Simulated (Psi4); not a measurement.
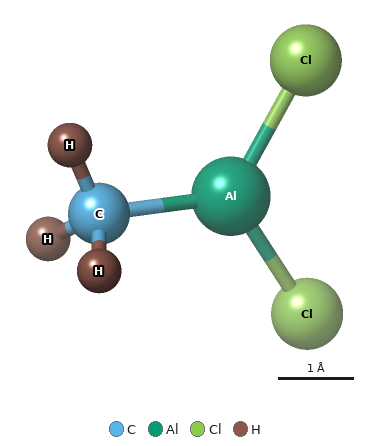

Fig. 1: The input geometry (ball-and-stick view, seen at a tilt). Sticks mark near contacts. Bond lengths as drawn: Al–C 1.93 Å, Al–Cl 2.09 Å and C–H 1.09 Å.

## Single-point calculation, with input and output: CH3AlCl2

CH3AlCl2, SMILES [CH3][Al]([Cl])[Cl], computed with PBE/def2-TZVPP, RKS, dispersion D4 (Psi4 1.11).

The geometry was optimised with PBE0/def2-TZVP.

Input file (calc.py)
```python
import psi4

psi4.set_memory('3300 MB')
psi4.set_num_threads(2)
psi4.core.set_output_file('output.dat', False)

geom = psi4.geometry("""
C     -0.37739531     1.74341219    -0.27173884
Al     0.29015044    -1.80162520     0.24515795
Cl     3.33467497    -3.01504291     2.44882428
Cl    -1.95125939    -4.63975196    -1.34198712
H     -2.03677894     2.04725180    -1.45774607
H     -0.67942079     2.69198667     1.53935200
H      1.24654839     2.65704753    -1.16612731
units bohr
symmetry c1
""")

psi4.set_options({
    'basis': 'def2-TZVPP',
    'reference': 'rks',
    'scf_type': 'df',
    'dft_radial_points': 99,
    'dft_spherical_points': 590,
})

e = psi4.energy('pbe-d4', molecule=geom)
print(f'total energy {e:.8f} hartree = {e * 27.211386:.5f} eV')
```

Hardware: 2 threads of Intel Xeon @ 2.50GHz (Skylake/Cascade Lake), 189 GiB of memory available, shared host.

Run as:
```bash
python calc.py
```

The program's output
```
=> Loading Basis Set <=

    Name: DEF2-TZVPP
    Role: ORBITAL
    Keyword: BASIS

   => PBE-D4(BJ,EEQ)ATM: Empirical Dispersion <=

        a1 =       0.385750
        a2 =       4.806885
       alp =      16.000000
        s6 =       1.000000
        s8 =       0.959481
        s9 =       1.000000
        ga =       3.000000
        gc =       2.000000
        wf =       6.000000

         ---------------------------------------------------------
                                   SCF
                              RKS Reference
                        2 Threads,   3147 MiB Core
         ---------------------------------------------------------

  ==> Geometry <==

    Molecular point group: c1
    Full point group: C1

    Geometry (in Bohr), charge = 0, multiplicity = 1:

       Center              X                  Y                   Z               Mass
    ------------   -----------------  -----------------  -----------------  -----------------
         C           -0.825796655035     4.315396397727    -0.637691094505    12.000000000000
         AL          -0.158250905035     0.770359007727    -0.120794304505    26.981538530000
         CL           2.886273624965    -0.443058702273     2.082872025495    34.968852682000
         CL          -2.399660735035    -2.067767752273    -1.707939374505    34.968852682000
         H           -2.485180285035     4.619236007727    -1.823698324505     1.007825032230
         H           -1.127822135035     5.263970877727     1.173399745495     1.007825032230
         H            0.798147044965     5.229031737727    -1.532079564505     1.007825032230

  Running in c1 symmetry.

  Rotational constants: A =      0.13175  B =      0.07551  C =      0.04843 [cm^-1]
  Rotational constants: A =   3949.75477  B =   2263.68535  C =   1451.84625 [MHz]
  Nuclear repulsion =  238.578942027508646

  Charge       = 0
  Multiplicity = 1
  Electrons    = 56
  Nalpha       = 28
  Nbeta        = 28

  ==> Algorithm <==

  SCF Algorithm Type is DF.
  DIIS enabled.
  MOM disabled.
  Fractional occupation disabled.
  Guess Type is SAD.
  Energy threshold   = 1.00e-06
  Density threshold  = 1.00e-06
  Integral threshold = 1.00e-12

  ==> Primary Basis <==

  Basis Set: DEF2-TZVPP
    Blend: DEF2-TZVPP
    Number of shells: 71
    Number of basis functions: 199
    Number of Cartesian functions: 225
    Spherical Harmonics?: true
    Max angular momentum: 3

  ==> DFT Potential <==

   => LibXC <=

    Version 7.1.2

   => Composite Functional: PBE-D4BJEEQATM <=

    PBE GGA Exchange-Correlation Functional

    Deriv               =              1
    GGA                 =           TRUE
    Meta                =          FALSE

    Exchange Hybrid     =          FALSE
    MP2 Hybrid          =          FALSE

   => Exchange Functionals <=

    1.0000     XC_GGA_X_PBE

   => Correlation Functionals <=

    1.0000     XC_GGA_C_PBE

   => LibXC Density Thresholds  <==

    XC_GGA_C_PBE:  1.00E-12
    XC_GGA_X_PBE:  1.00E-15

   => Molecular Quadrature <=

    Radial Scheme          =       TREUTLER
    Pruning Scheme         =           NONE
    Nuclear Scheme         =       TREUTLER

    Blocking Scheme        =         OCTREE
    BS radius alpha        =              1
    Pruning alpha          =              1
    Radial Points          =             99
    Spherical Points       =            590
    Total Points           =         386447
    Total Blocks           =           2824
    Max Points             =            256
    Max Functions          =            179
    Weights Tolerance      =       1.00E-15

   => Loading Basis Set <=

    Name: (DEF2-TZVPP AUX)
    Role: JKFIT
    Keyword: DF_BASIS_SCF

  ==> Integral Setup <==

  DFHelper Memory: AOs need 0.149 GiB; user supplied 0.871 GiB.
  SCF_SUBTYPE=INCORE selected. In-core MEM_DF algorithm will be used.
  Using in-core AOs.

  ==> MemDFJK: Density-Fitted J/K Matrices <==

    J tasked:                   Yes
    K tasked:                    No
    wK tasked:                   No
    Memory [MiB]:               892
    Algorithm:                 Core
    Schwarz Cutoff:           1E-12
    Mask sparsity (%):       8.7624
    Fitting Condition:        1E-10

   => Auxiliary Basis Set <=

  Basis Set: (DEF2-TZVPP AUX)
    Blend: DEF2-UNIVERSAL-JKFIT
    Number of shells: 157
    Number of basis functions: 513
    Number of Cartesian functions: 614
    Spherical Harmonics?: true
    Max angular momentum: 4

  Cached 100.0% of DFT collocation blocks in 1.434 [GiB].

  Minimum eigenvalue in the overlap matrix is 4.9674497742E-04.
  Reciprocal condition number of the overlap matrix is 6.7631062249E-05.
    Using symmetric orthogonalization.

  ==> Pre-Iterations <==

  SCF Guess: Superposition of Atomic Densities via on-the-fly atomic UHF (no occupation information).

   -------------------------
    Irrep   Nso     Nmo
   -------------------------
     A        199     199
   -------------------------
    Total     199     199
   -------------------------

  ==> Iterations <==

                           Total Energy        Delta E     RMS |[F,P]|

   @DF-RKS iter SAD: -1201.90370846281644   -1.20190e+03   0.00000e+00
   @DF-RKS iter   1: -1201.87846506359915    2.52434e-02   5.34345e-03 ADIIS/DIIS
   @DF-RKS iter   2: -1201.15239634341083    7.26069e-01   6.60481e-03 ADIIS/DIIS
   @DF-RKS iter   3: -1202.33542493707114   -1.18303e+00   1.40426e-03 ADIIS/DIIS
   @DF-RKS iter   4: -1202.37350140896274   -3.80765e-02   6.36542e-04 ADIIS/DIIS
   @DF-RKS iter   5: -1202.37987162601894   -6.37022e-03   1.82194e-04 ADIIS/DIIS
   @DF-RKS iter   6: -1202.38038126170659   -5.09636e-04   6.31478e-05 DIIS
   @DF-RKS iter   7: -1202.38045952784796   -7.82661e-05   9.33598e-06 DIIS
   @DF-RKS iter   8: -1202.38046086098734   -1.33314e-06   1.87823e-06 DIIS
   @DF-RKS iter   9: -1202.38046092194827   -6.09609e-08   7.06308e-07 DIIS
  Energy and wave function converged.

  ==> Post-Iterations <==

   Electrons on quadrature grid:
      Ntotal   =   56.0000017360 ; deviation = 1.736e-06

    Orbital Energies [Eh]
    ---------------------

    Doubly Occupied:

       1A   -100.649505     2A   -100.648982     3A    -55.411218
       4A     -9.880368     5A     -9.165216     6A     -9.164712
       7A     -6.984070     8A     -6.983562     9A     -6.980902
      10A     -6.980373    11A     -6.979820    12A     -6.979341
      13A     -3.969430    14A     -2.576289    15A     -2.570549
      16A     -2.567208    17A     -0.746588    18A     -0.735637
      19A     -0.634883    20A     -0.396258    21A     -0.375462
      22A     -0.372722    23A     -0.337420    24A     -0.314711
      25A     -0.306842    26A     -0.292676    27A     -0.282049
      28A     -0.277474

    Virtual:

      29A     -0.060763    30A     -0.048488    31A      0.024847
      32A      0.033924    33A      0.069562    34A      0.072219
      35A      0.078075    36A      0.104440    37A      0.130053
      38A      0.131658    39A      0.138127    40A      0.151999
      41A      0.174429    42A      0.178466    43A      0.203913
      44A      0.211498    45A      0.225965    46A      0.232619
      47A      0.273828    48A      0.314247    49A      0.316009
      50A      0.335022    51A      0.345724    52A      0.367491
      53A      0.373392    54A      0.381172    55A      0.392193
      56A      0.409086    57A      0.411938    58A      0.424916
      59A      0.475259    60A      0.486801    61A      0.501468
      62A      0.506824    63A      0.511930    64A      0.518865
      65A      0.535234    66A      0.568956    67A      0.634729
      68A      0.660097    69A      0.669327    70A      0.673308
      71A      0.727422    72A      0.738050    73A      0.778042
      74A      0.796418    75A      0.801100    76A      0.849813
      77A      0.856526    78A      0.872531    79A      0.929473
      80A      0.939897    81A      0.949896    82A      0.960314
      83A      0.960806    84A      0.988048    85A      1.028115
      86A      1.078661    87A      1.126482    88A      1.146840
      89A      1.165125    90A      1.246731    91A      1.342273
      92A      1.380224    93A      1.392272    94A      1.399030
      95A      1.445670    96A      1.486810    97A      1.656170
      98A      1.680768    99A      1.686721   100A      1.697088
     101A      1.731900   102A      1.773231   103A      1.784278
     104A      1.788892   105A      1.796389   106A      1.824844
     107A      1.849420   108A      1.878411   109A      1.905264
     110A      1.966407   111A      1.973646   112A      1.999558
     113A      1.999960   114A      2.005252   115A      2.010708
     116A      2.025194   117A      2.051430   118A      2.091646
     119A      2.131186   120A      2.143545   121A      2.149737
     122A      2.168440   123A      2.171150   124A      2.177956
     125A      2.232420   126A      2.286112   127A      2.303701
     128A      2.358449   129A      2.392232   130A      2.462387
     131A      2.482370   132A      2.529954   133A      2.625189
     134A      2.673587   135A      2.715027   136A      2.738870
     137A      2.785464   138A      2.798877   139A      2.864209
     140A      2.884806   141A      2.996867   142A      3.020328
     143A      3.077996   144A      3.137376   145A      3.177162
     146A      3.193170   147A      3.236259   148A      3.296288
     149A      3.372517   150A      3.419405   151A      3.444757
     152A      3.457090   153A      3.542654   154A      3.720897
     155A      3.735121   156A      3.752151   157A      3.764455
     158A      3.837310   159A      3.882960   160A      3.941909
     161A      4.010449   162A      4.032883   163A      4.095666
     164A      4.161700   165A      4.440231   166A      4.454801
     167A      4.491883   168A      4.953225   169A      4.973692
     170A      4.987406   171A      5.019223   172A      5.068960
     173A      5.220527   174A      5.249812   175A      5.488495
     176A      5.500158   177A      7.893553   178A      7.905747
     179A      7.909602   180A      7.915889   181A      7.998590
     182A      8.012945   183A      8.018813   184A      8.023488
     185A      8.047303   186A      8.084867   187A      8.166627
     188A      9.009703   189A      9.305398   190A      9.393318
     191A     10.538771   192A     10.547316   193A     10.571687
     194A     10.630135   195A     10.894017   196A     10.968816
     197A     23.086979   198A     24.561757   199A     24.789553

    Final Occupation by Irrep:
              A
    DOCC [    28 ]
    NA   [    28 ]
    NB   [    28 ]

  @DF-RKS Final Energy: -1202.38046092194827

   => Energetics <=

    Nuclear Repulsion Energy =            238.5789420275086457
    One-Electron Energy =               -2137.2576271717412055
    Two-Electron Energy =                 777.5295750113905342
    DFT Exchange-Correlation Energy =     -81.2255692193684382
    Empirical Dispersion Energy =          -0.0057815697377037
    VV10 Nonlocal Energy =                  0.0000000000000000
    Total Energy =                      -1202.3804609219482700

Computation Completed

Properties will be evaluated at   0.000000,   0.000000,   0.000000 [a0]

Properties computed using the SCF density matrix

 Multipole Moments:

 ------------------------------------------------------------------------------------
     Multipole            Electronic (a.u.)      Nuclear  (a.u.)        Total (a.u.)
 ------------------------------------------------------------------------------------

 L = 1.  Multiply by 2.5417464519 to convert [e a0] to [Debye]
 Dipole X            :          1.4052653           -1.5544779           -0.1492127
 Dipole Y            :         -7.5744206            8.3352344            0.7608138
 Dipole Z            :          1.0901904           -1.2049956           -0.1148052
 Magnitude           :                                                    0.7837617

 ------------------------------------------------------------------------------------

	total time  =         81 seconds =       1.35 minutes
```

Standard output
```
total energy -1202.38046092 hartree = -32718.43884 eV
```

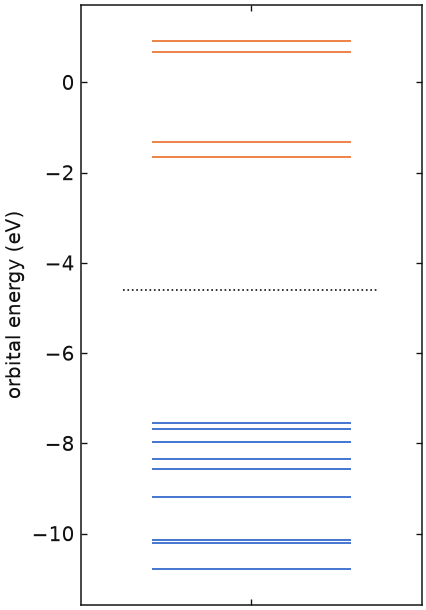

Fig. 2: Orbital energies near the frontier; the dotted line parts filled from empty levels, and levels within 0.02 eV of each other stand side by side. Highest filled −7.55 eV, lowest empty −1.65 eV, 5.90 eV apart.

Summary

| quantity | value |
| --- | --- |
| outcome | converged |
| total energy | −1202.380461 hartree |
| dispersion energy | −0.005782 hartree |
| basis functions | 199 |
| HOMO | −7.55 eV |
| LUMO | −1.65 eV |
| dipole moment | 1.99 D |
| wall time | 86 s (CPU time 2.3 min) |
| peak memory | 1.9 GiB |
